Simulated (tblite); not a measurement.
**GFN2-xTB run of C2H3BClF (SMILES FB1CC1Cl)**

Wanted: a geometry optimisation of C2H3BClF. 

The calculation is run with tblite 0.8.0.

31 further runs of the same task are left out: 31 set aside as unsound or not needed.

**1. Starting point**

C2H3BClF has 8 atoms, charge 0, and is taken as a singlet. As SMILES, `FB1CC1Cl`. The coordinates come from a GFN2-xTB relaxation. The run starts from this shape.

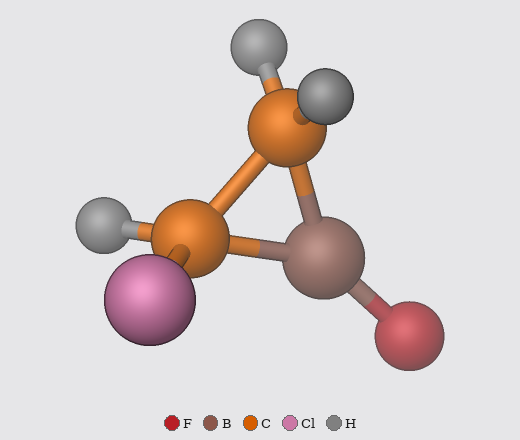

The structure, seen from a chosen angle (fluorine red, boron brown, carbon orange, chlorine pink, hydrogen grey).

**2. A geometry optimisation at GFN2-xTB**

File start.xyz:

```xyz
8

F     -1.798100    -0.759460     1.320910
B     -0.752740    -0.438080     0.609030
C      0.682770     0.077110     0.524470
C     -0.167790    -0.071030    -0.764160
Cl    -0.637720     1.428190    -1.597210
H      1.564660    -0.546030     0.564670
H      0.913430     1.085860     0.841790
H      0.195500    -0.776550    -1.499510
```

File job.py:

```python
import json
import numpy as np
from tblite.interface import Calculator
from tblite.interface import symbols_to_numbers
from scipy.optimize import minimize

symbols = list(map(str, np.loadtxt("start.xyz", skiprows=2, usecols=0, dtype=str, ndmin=1)))
numbers = np.array(symbols_to_numbers(symbols))
positions = np.loadtxt("start.xyz", skiprows=2, usecols=(1, 2, 3), ndmin=2) / 0.52917721

xtb = Calculator("GFN2-xTB", numbers, positions, charge=0, uhf=0)
xtb.set("verbosity", 0)
xtb.set("accuracy", 0.01)
last, frames, energies, grads = [None], [], [], []

def fun(x):
    xtb.update(x.reshape(-1, 3))
    last[0] = xtb.singlepoint(last[0])
    return float(last[0].get('energy')), last[0].get('gradient').ravel()

def show(x):
    e, g = fun(x)
    frames.append(x.reshape(-1, 3).tolist())
    energies.append(e)
    grads.append(g.reshape(-1, 3).tolist())
    print(f"{len(energies) - 1:4d} {e:16.9f} {np.abs(g).max():12.3e} {np.linalg.norm(g):12.3e}")

print("step      energy/Eh       max grad     grad norm")
show(positions.ravel())
opt = minimize(fun, positions.ravel(), jac=True, method="BFGS", callback=show, options={"gtol": 3e-05, "maxiter": 500})
print("converged:", opt.success, "-", opt.message)
fun(opt.x)
res = last[0]
final = opt.x.reshape(-1, 3)
print("final geometry (angstrom)")
for s, p in zip(symbols, final * 0.529177210903):
    print(f"{s:<2} {p[0]:12.6f} {p[1]:12.6f} {p[2]:12.6f}")
print(f"Energy: {res.get('energy') * 2625.4996:.8f} kJ/mol")
eps = np.atleast_2d(res.get("orbital-energies")) * 27.211386
occ = np.atleast_2d(res.get("orbital-occupations"))
filled = occ.sum(axis=0) if eps.shape[0] == 1 else occ[0]
homo = np.nonzero(filled > 0.5)[0].max()
print(f"HOMO {eps[0, homo]:.4f} eV")
if homo + 1 < eps.shape[1]:
    print(f"LUMO {eps[0, homo + 1]:.4f} eV, gap {eps[0, homo + 1] - eps[0, homo]:.4f} eV")
mu = res.get("dipole") * 2.541746
print(f"|mu|: {np.linalg.norm(mu):.4f} D, components " + " ".join(f"{c:.4f}" for c in mu))
q = res.get("charges")
print("Charges:", " ".join(f"{s}{i + 1}={c:+.4f}" for i, (s, c) in enumerate(zip(symbols, q))))
out = {k: np.asarray(res.get(k)).tolist() for k in ("energy", "gradient", "charges", "dipole", "orbital-energies", "orbital-occupations")}
out.update(symbols=symbols, positions=(positions * 0.529177210903).tolist(), final=final.tolist(), frames=frames, step_energies=energies, grads=grads, success=bool(opt.success))
json.dump(out, open("results.json", "w"))
```

Started as:

```
$ python job.py
```

The log of the run:

```text
step      energy/Eh       max grad     grad norm
   0    -16.305134692    2.817e-04    5.668e-04
   1    -16.305134922    1.428e-04    3.158e-04
   2    -16.305135078    1.256e-04    2.615e-04
   3    -16.305135184    1.145e-04    2.571e-04
   4    -16.305135284    1.226e-04    2.209e-04
   5    -16.305135355    1.062e-04    2.048e-04
   6    -16.305135439    8.985e-05    2.158e-04
   7    -16.305135513    8.815e-05    2.016e-04
   8    -16.305135564    6.559e-05    1.565e-04
   9    -16.305135600    5.291e-05    1.461e-04
  10    -16.305135647    9.386e-05    1.849e-04
  11    -16.305135716    1.396e-04    2.333e-04
  12    -16.305135790    1.257e-04    2.186e-04
  13    -16.305135843    5.644e-05    1.529e-04
  14    -16.305135876    5.809e-05    1.355e-04
  15    -16.305135913    7.467e-05    1.741e-04
  16    -16.305135971    1.216e-04    2.234e-04
  17    -16.305136040    1.190e-04    2.165e-04
  18    -16.305136088    5.932e-05    1.417e-04
  19    -16.305136112    4.522e-05    9.445e-05
  20    -16.305136126    4.395e-05    9.467e-05
  21    -16.305136140    4.732e-05    9.422e-05
  22    -16.305136151    3.564e-05    7.227e-05
  23    -16.305136158    2.610e-05    4.850e-05
converged: True - Optimization terminated successfully.
final geometry (angstrom)
F     -1.797085    -0.764705     1.320718
B     -0.753006    -0.436274     0.609978
C      0.683017     0.077577     0.524001
C     -0.168231    -0.069688    -0.763499
Cl    -0.633650     1.429259    -1.598951
H      1.564593    -0.545774     0.566559
H      0.913427     1.087012     0.840230
H      0.190945    -0.777397    -1.499045
Energy: -42809.12846074 kJ/mol
HOMO -10.7023 eV
LUMO -7.3282 eV, gap 3.3741 eV
|mu|: 2.1929 D, components 1.4698 -1.3949 0.8383
Charges: F1=-0.2079 B2=+0.3962 C3=-0.1662 C4=-0.0255 Cl5=-0.2048 H6=+0.0676 H7=+0.0784 H8=+0.0621
```

It took 3.3 s on 1 thread of Intel Xeon at 2.50GHz (Skylake/Cascade Lake), shared host; peak memory 0.081 GiB.

The path in brief:

```
step  energy from the first frame kept (eV)  largest force (eV/Å)
   0                                 0.0000                0.0182
   1                                 0.0000                0.0085
   2                                 0.0000                0.0076
   3                                 0.0000                0.0074
   4                                 0.0000                0.0067
   5                                 0.0000                0.0057
   6                                 0.0000                0.0058
   7                                 0.0000                0.0052
   8                                 0.0000                0.0038
   9                                 0.0000                0.0036
  10                                 0.0000                0.0054
  11                                 0.0000                0.0075
  12                                 0.0000                0.0067
  13                                 0.0000                0.0032
  14                                 0.0000                0.0033
  15                                 0.0000                0.0041
  16                                 0.0000                0.0067
  17                                 0.0000                0.0067
  18                                 0.0000                0.0039
  19                                 0.0000                0.0025
  20                                 0.0000                0.0024
  21                                 0.0000                0.0027
  22                                 0.0000                0.0020
  23                                 0.0000                0.0014
```

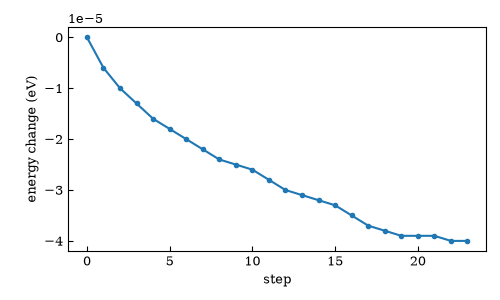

Energy along the run.

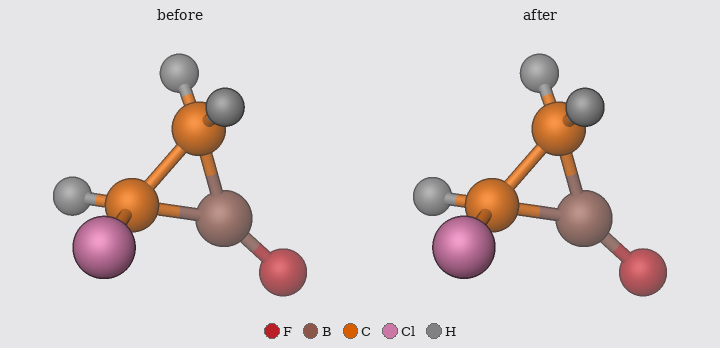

Before and after, at one scale.

After the run. Bond lengths: F1–B2 1.305 Å, B2–C3 1.528 Å, B2–C4 1.537 Å, C3–C4 1.550 Å, C4–Cl5 1.778 Å, C3–H6 1.081 Å, C3–H7 1.083 Å, C4–H8 1.082 Å. Some angles: F1–B2–C3 150.2°, F1–B2–C4 148.3°, C3–B2–C4 60.8°, B2–C3–C4 59.9°, B2–C4–C3 59.3°, B2–C4–Cl5 121.4°, C3–C4–Cl5 117.0°, B2–C3–H6 124.8°, B2–C3–H7 119.8°, C4–C3–H6 115.2°.

**3. Summary of results**

At GFN2-xTB:

| quantity | value |
| --- | --- |
| total energy at the end | -16.30514 Eh |
| dipole moment | 2.19 D |
| HOMO energy | -10.70 eV |
| LUMO energy | -7.33 eV |
| HOMO–LUMO gap | 3.37 eV |

**Reading.** At the final geometry: Bond lengths: F1–B2 1.305 Å, B2–C3 1.528 Å, B2–C4 1.537 Å, C3–C4 1.550 Å, C4–Cl5 1.778 Å, C3–H6 1.081 Å, C3–H7 1.083 Å, C4–H8 1.082 Å. Some angles: F1–B2–C3 150.2°, F1–B2–C4 148.3°, C3–B2–C4 60.8°, B2–C3–C4 59.9°, B2–C4–C3 59.3°, B2–C4–Cl5 121.4°, C3–C4–Cl5 117.0°, B2–C3–H6 124.8°, B2–C3–H7 119.8°, C4–C3–H6 115.2°. The optimisation took 23 steps and changed the energy by -0.000 eV. Mulliken charges run from -0.21 on F1 to +0.40 on B2.
